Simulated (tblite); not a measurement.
## Geometry relaxation, with input and output: C₄H₁₂Sn

The run: geometry relaxation of C₄H₁₂Sn. Method and program: GFN2-xTB, R-SCC (tblite 0.8.0).

The geometry: force field.

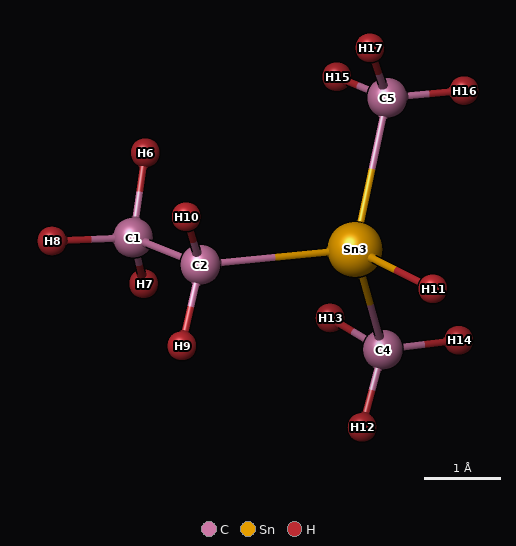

*The starting structure (ball-and-stick view, seen at a tilt; atoms are numbered from 1 in the order of the input). Sticks mark near contacts.*

**Summary**

- outcome: converged
- total energy: −16.716951 hartree
- largest force: 0.168 eV/Å
- dipole moment: 1.30 D
- hardware: 1 thread of Intel Xeon @ 2.70GHz, 189 GiB of memory available, shared host
- wall time: 1.5 s
- peak memory: 0.11 GiB

Settings chosen away from the usual ones: fmax. These settings are looser than, or depart from, a standard set-up, so the numbers are not reference values for this system.

**Input file (xtb_job.py)**
```python
import json
import numpy as np
from ase import Atom, Atoms
from tblite.ase import TBLite
from ase.units import Debye
from ase.optimize import LBFGS

system = Atoms([
    Atom("C", (-0.872600, 0.888700, 1.659700)),
    Atom("C", (0.478000, 1.148700, 1.103600)),
    Atom("Sn", (0.787400, -0.106400, -0.614300)),
    Atom("C", (0.662200, -2.146300, -0.023900)),
    Atom("C", (-0.614100, 0.353400, -2.136800)),
    Atom("H", (-1.673200, 1.196600, 0.867900)),
    Atom("H", (-1.021600, -0.122800, 1.961700)),
    Atom("H", (-1.048000, 1.605900, 2.522100)),
    Atom("H", (1.233800, 0.925000, 1.930000)),
    Atom("H", (0.608300, 2.213500, 0.824100)),
    Atom("H", (2.427800, 0.154100, -1.193600)),
    Atom("H", (1.329100, -2.387400, 0.804400)),
    Atom("H", (-0.494900, -2.293900, 0.330800)),
    Atom("H", (0.753200, -2.800400, -0.877300)),
    Atom("H", (-1.638900, 0.155500, -1.726500)),
    Atom("H", (-0.427300, -0.242100, -2.990300)),
    Atom("H", (-0.508000, 1.457500, -2.401600)),
])
start = system.get_positions()

system.calc = TBLite(method="GFN2-xTB", charge=0, multiplicity=1, verbosity=0)
opt = LBFGS(system, trajectory="opt.traj", logfile="-")
done = opt.run(fmax=0.2, steps=400)
print("converged:", done, "after", opt.nsteps, "steps")
print(f"Potential energy: {system.get_potential_energy():.6f} eV")
print(f"Dipole: {np.linalg.norm(system.get_dipole_moment()) / Debye:.4f} D")
for a, q in zip(system, system.get_charges()):
    print(f"{a.symbol}{a.index + 1} {q:+.4f}")
print("Final positions (angstrom):")
for a in system:
    print(f"{a.symbol:<2} {a.x:12.6f} {a.y:12.6f} {a.z:12.6f}")
print(f"largest displacement {np.linalg.norm(system.positions - start, axis=1).max():.4f} angstrom")
json.dump(dict(energy=system.get_potential_energy(), forces=system.get_forces().tolist(), dipole=system.get_dipole_moment().tolist(), charges=system.get_charges().tolist(),
               symbols=system.get_chemical_symbols(), start=start.tolist(), final=system.positions.tolist(), success=bool(done)), open("results.json", "w"))
```

Command:
```bash
python xtb_job.py
```

**What the program printed**
```
Step     Time          Energy          fmax
LBFGS:    0 19:08:02     -454.278963        3.255577
LBFGS:    1 19:08:02     -454.742228        1.442980
LBFGS:    2 19:08:02     -454.833875        0.680075
LBFGS:    3 19:08:02     -454.856894        0.326833
LBFGS:    4 19:08:02     -454.877344        0.255146
LBFGS:    5 19:08:02     -454.884616        0.219748
LBFGS:    6 19:08:02     -454.891408        0.167728
converged: True after 6 steps
Potential energy: -454.891408 eV
Dipole: 1.3003 D
C1 -0.0919
C2 -0.0842
Sn3 +0.0868
C4 -0.1377
C5 -0.1376
H6 +0.0270
H7 +0.0271
H8 +0.0265
H9 +0.0229
H10 +0.0229
H11 -0.0061
H12 +0.0405
H13 +0.0433
H14 +0.0389
H15 +0.0432
H16 +0.0385
H17 +0.0400
Final positions (angstrom):
C     -0.900821     0.938739     1.661266
C      0.494717     1.163479     1.124141
Sn     0.864013    -0.095065    -0.610597
C      0.601015    -2.155617    -0.020947
C     -0.609020     0.373189    -2.130871
H     -1.651197     1.171427     0.910448
H     -1.040212    -0.093097     1.966713
H     -1.075545     1.574166     2.525300
H      1.226008     0.944028     1.897581
H      0.620196     2.205328     0.844476
H      2.420224     0.152033    -1.202309
H      1.285198    -2.414001     0.776031
H     -0.412813    -2.307042     0.339489
H      0.772110    -2.824833    -0.852976
H     -1.611851     0.180234    -1.761093
H     -0.452676    -0.231703    -3.014749
H     -0.548146     1.418335    -2.411904
largest displacement 0.0836 angstrom
```

**Trajectory as extended XYZ (Å, eV, eV/Å), 7 frames, from step=0 to step=6**
```
17
Properties=species:S:1:pos:R:3:forces:R:3 step=0 energy=-454.27896
C    -0.8726    0.8887    1.6597   -2.1028   2.4612  -0.3458
C     0.4780    1.1487    1.1036    1.5648   0.3307   0.9307
Sn    0.7874   -0.1064   -0.6143    1.6129   0.2361  -0.0577
C     0.6622   -2.1463   -0.0239   -2.7989  -0.5062   0.8822
C    -0.6141    0.3534   -2.1368   -1.0180   1.7194   0.4954
H    -1.6732    1.1966    0.8679    1.1003  -0.7206   1.3112
H    -1.0216   -0.1228    1.9617   -0.1479  -0.4216   0.2170
H    -1.0480    1.6059    2.5221    0.0340  -1.0204  -0.7137
H     1.2338    0.9250    1.9300   -0.6925   0.3224  -1.1491
H     0.6083    2.2135    0.8241   -0.0899  -0.6009   0.2554
H     2.4278    0.1541   -1.1936   -0.4813  -0.0370   0.0853
H     1.3291   -2.3874    0.8044   -0.3015  -0.1689  -0.3820
H    -0.4949   -2.2939    0.3308    2.5808   0.1696  -0.5071
H     0.7532   -2.8004   -0.8773    0.3168  -0.2159   0.1494
H    -1.6389    0.1555   -1.7265    0.8666   0.2888  -0.6216
H    -0.4273   -0.2421   -2.9903   -0.0779  -0.3515  -0.7629
H    -0.5080    1.4575   -2.4016   -0.3654  -1.4852   0.2133
17
Properties=species:S:1:pos:R:3:forces:R:3 step=1 energy=-454.74223
C    -0.9026    0.9239    1.6548   -0.1832   0.1388  -0.0729
C     0.5003    1.1534    1.1169   -0.0670   0.1984   0.3073
Sn    0.8104   -0.1030   -0.6151    0.9811   0.1590   0.0224
C     0.6222   -2.1535   -0.0113   -1.2118  -0.3985   0.3277
C    -0.6286    0.3780   -2.1297   -0.0426   0.1221  -0.2646
H    -1.6575    1.1863    0.8866    0.3437  -0.2635   0.5147
H    -1.0237   -0.1288    1.9648   -0.1162   0.6140  -0.0826
H    -1.0475    1.5913    2.5119   -0.1786  -0.3230  -0.0971
H     1.2239    0.9296    1.9136   -0.1444   0.1644  -0.3655
H     0.6070    2.2049    0.8277    0.0980  -0.2324   0.1777
H     2.4209    0.1536   -1.1924   -0.2743  -0.0373   0.0157
H     1.3248   -2.3898    0.7989   -0.4835  -0.1086  -0.4352
H    -0.4580   -2.2915    0.3236    1.4329   0.0075  -0.1702
H     0.7577   -2.8035   -0.8752    0.1573  -0.0354   0.3477
H    -1.6265    0.1596   -1.7354    0.2581   0.2326  -0.3217
H    -0.4284   -0.2471   -3.0012   -0.2418   0.2512   0.0916
H    -0.5132    1.4363   -2.3986   -0.3276  -0.4892   0.0048
17
Properties=species:S:1:pos:R:3:forces:R:3 step=2 energy=-454.83387
C    -0.9106    0.9317    1.6526    0.4886  -0.2373   0.1654
C     0.5022    1.1581    1.1250   -0.4334   0.0299  -0.0978
Sn    0.8335   -0.0993   -0.6148    0.3628   0.0319   0.0603
C     0.5921   -2.1626   -0.0029    0.6138  -0.0131  -0.2926
C    -0.6316    0.3840   -2.1340    0.2848  -0.3542  -0.0345
H    -1.6483    1.1795    0.8997   -0.1258  -0.0414  -0.0137
H    -1.0264   -0.1173    1.9636   -0.1246   0.4545  -0.0561
H    -1.0510    1.5827    2.5085   -0.2292  -0.0551   0.1559
H     1.2196    0.9336    1.9039    0.1286   0.0659   0.0444
H     0.6088    2.1990    0.8318    0.1219   0.0456   0.1111
H     2.4144    0.1527   -1.1919   -0.0315  -0.0211  -0.0553
H     1.3144   -2.3923    0.7894   -0.4563  -0.1129  -0.2984
H    -0.4239   -2.2910    0.3191   -0.2022  -0.1952   0.2966
H     0.7615   -2.8046   -0.8679    0.0418  -0.0320   0.3086
H    -1.6196    0.1649   -1.7431    0.0009   0.1514  -0.1592
H    -0.4334   -0.2428   -3.0009   -0.1964   0.1876   0.0101
H    -0.5206    1.4234   -2.3980   -0.2438   0.0958  -0.1449
17
Properties=species:S:1:pos:R:3:forces:R:3 step=3 energy=-454.85689
C    -0.9058    0.9304    1.6545    0.1881  -0.0305   0.0629
C     0.4975    1.1589    1.1247   -0.1446  -0.0024  -0.0413
Sn    0.8405   -0.0986   -0.6140    0.2229   0.0140   0.0444
C     0.5971   -2.1635   -0.0059    0.2238   0.1135  -0.2094
C    -0.6285    0.3805   -2.1344    0.2483  -0.1700   0.0426
H    -1.6489    1.1782    0.9010   -0.0505  -0.0551   0.0507
H    -1.0283   -0.1109    1.9629   -0.1061   0.2376   0.0034
H    -1.0543    1.5809    2.5100   -0.1958  -0.0435   0.1539
H     1.2207    0.9349    1.9033    0.0664   0.0738  -0.0184
H     0.6105    2.1989    0.8337    0.0923   0.0721   0.0907
H     2.4134    0.1524   -1.1926    0.0318  -0.0073  -0.0711
H     1.3076   -2.3941    0.7847   -0.2496  -0.1578  -0.1142
H    -0.4233   -2.2935    0.3226   -0.0381  -0.1465   0.2067
H     0.7625   -2.8053   -0.8632    0.0725  -0.1396   0.1333
H    -1.6186    0.1674   -1.7460    0.0059   0.1184  -0.1287
H    -0.4364   -0.2403   -3.0013   -0.1533   0.0972  -0.0867
H    -0.5244    1.4231   -2.3998   -0.2140   0.0261  -0.1189
17
Properties=species:S:1:pos:R:3:forces:R:3 step=4 energy=-454.87734
C    -0.9000    0.9317    1.6569   -0.1353   0.1670   0.0282
C     0.4920    1.1600    1.1248    0.1812   0.0257  -0.0264
Sn    0.8549   -0.0972   -0.6122   -0.0409   0.0046   0.0144
C     0.6010   -2.1617   -0.0123   -0.0916   0.1788  -0.0971
C    -0.6202    0.3755   -2.1333    0.1218   0.0445   0.0888
H    -1.6488    1.1744    0.9057   -0.0280  -0.0190   0.0362
H    -1.0330   -0.0993    1.9627   -0.0715  -0.0790   0.0824
H    -1.0625    1.5769    2.5147   -0.1279  -0.0025   0.1329
H     1.2223    0.9385    1.9004    0.0309   0.0543  -0.0274
H     0.6144    2.2001    0.8382    0.0480   0.0825   0.0551
H     2.4128    0.1519   -1.1950    0.1456   0.0121  -0.0977
H     1.2949   -2.4004    0.7774    0.0243  -0.1792   0.1141
H    -0.4183   -2.2992    0.3299    0.0260  -0.0734   0.0899
H     0.7660   -2.8104   -0.8559    0.0780  -0.2286  -0.0822
H    -1.6166    0.1732   -1.7529    0.0427   0.0535  -0.0612
H    -0.4433   -0.2357   -3.0048   -0.0748  -0.0115  -0.1706
H    -0.5343    1.4212   -2.4043   -0.1286  -0.0297  -0.0794
17
Properties=species:S:1:pos:R:3:forces:R:3 step=5 energy=-454.88462
C    -0.8993    0.9343    1.6586   -0.1665   0.1418   0.0216
C     0.4922    1.1611    1.1243    0.1805   0.0442   0.0135
Sn    0.8600   -0.0965   -0.6113   -0.0940   0.0189  -0.0114
C     0.6016   -2.1586   -0.0165   -0.1287   0.0547  -0.0113
C    -0.6151    0.3739   -2.1318    0.0343   0.0843   0.0171
H    -1.6495    1.1728    0.9079   -0.0296   0.0097   0.0197
H    -1.0360   -0.0956    1.9639   -0.0462  -0.1204   0.0875
H    -1.0678    1.5753    2.5187   -0.0916   0.0201   0.1098
H     1.2236    0.9408    1.8990    0.0319   0.0392  -0.0144
H     0.6167    2.2018    0.8408    0.0365   0.0826   0.0348
H     2.4149    0.1519   -1.1976    0.1564   0.0131  -0.0946
H     1.2901   -2.4057    0.7761    0.0619  -0.1411   0.1124
H    -0.4161   -2.3026    0.3343    0.0577  -0.0331   0.0223
H     0.7685   -2.8158   -0.8540    0.0536  -0.1826  -0.0898
H    -1.6150    0.1764   -1.7566    0.0630   0.0213  -0.0247
H    -0.4473   -0.2339   -3.0086   -0.0430  -0.0154  -0.1335
H    -0.5402    1.4201   -2.4073   -0.0762  -0.0374  -0.0590
17
Properties=species:S:1:pos:R:3:forces:R:3 step=6 energy=-454.89141
C    -0.9008    0.9387    1.6613   -0.0942   0.0338   0.0335
C     0.4947    1.1635    1.1241    0.0451   0.0671   0.0709
Sn    0.8640   -0.0951   -0.6106   -0.0869   0.0262  -0.0427
C     0.6010   -2.1556   -0.0209   -0.0464  -0.1482   0.0633
C    -0.6090    0.3732   -2.1309   -0.0619   0.0707  -0.1049
H    -1.6512    1.1714    0.9104   -0.0358   0.0467  -0.0008
H    -1.0402   -0.0931    1.9667   -0.0092  -0.0711   0.0629
H    -1.0755    1.5742    2.5253   -0.0467   0.0357   0.0587
H     1.2260    0.9440    1.8976    0.0454   0.0172   0.0175
H     0.6202    2.2053    0.8445    0.0267   0.0708   0.0147
H     2.4202    0.1520   -1.2023    0.1225   0.0069  -0.0737
H     1.2852   -2.4140    0.7760    0.0529  -0.0678   0.0486
H    -0.4128   -2.3070    0.3395    0.0382   0.0024  -0.0406
H     0.7721   -2.8248   -0.8530    0.0055  -0.0698  -0.0328
H    -1.6119    0.1802   -1.7611    0.0603  -0.0196   0.0246
H    -0.4527   -0.2317   -3.0147   -0.0070   0.0022  -0.0545
H    -0.5482    1.4183   -2.4119   -0.0086  -0.0031  -0.0448
```

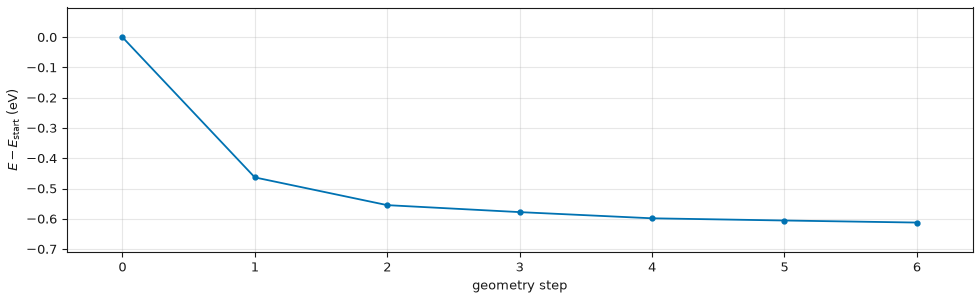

*Progress of the relaxation, step by step (steps are counted from 0).*

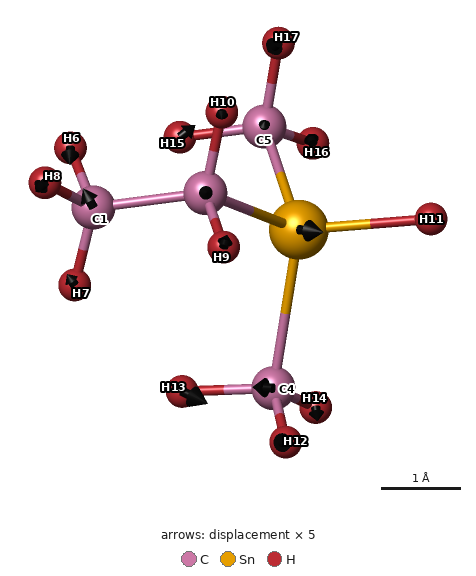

*The starting structure with the displacements as black arrows, magnified 5 times (ball-and-stick view, seen at a tilt). The two geometries are laid on each other by the best rigid fit.*

After 6 geometry steps the energy has fallen by 0.612 eV. Largest force component: 2.8 eV/Å at the start, 0.15 eV/Å at the end. H13 moves most after the best rigid fit: 0.083 Å. Largest moves by element: H 0.083 Å, Sn 0.078 Å, C 0.062 Å. Among the contacts that change: C4–H13 1.219 → 1.087 Å, C1–H6 1.167 → 1.087 Å, Sn3–H11 1.759 → 1.683 Å, C5–H17 1.140 → 1.084 Å. Among the angles that change: H12–C4–H14 114.5° → 108.6°, Sn3–C4–H13 104.6° → 109.7°, H13–C4–H14 103.7° → 108.5°. (Atoms are counted from 1 in the order of the input.)
